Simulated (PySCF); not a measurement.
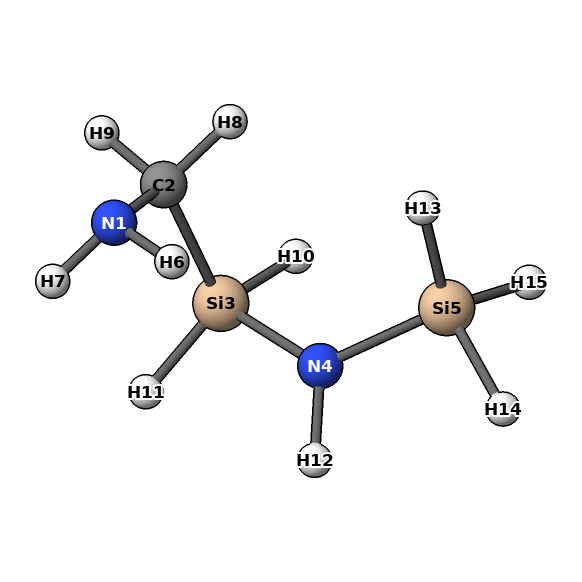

The questions are on isotropic NMR shieldings of the N atoms. Geometry: a distorted geometry made from a computed GFN2-xTB structure, not a minimum. Level of theory: GIAO PBE0/pcSseg-1 NMR shielding, non-relativistic, gas phase (PySCF 2.14.0).

Give the isotropic NMR shieldings of the N atoms atom by atom.

| atom | σ (ppm) |
| --- | --- |
| N1 | 251.7 |
| N4 | 247.8 |

Timing: the PBE0/pcSseg-1 NMR shielding run behind this (15 atoms in its input) took 12 s of wall time on one thread (processor not recorded).
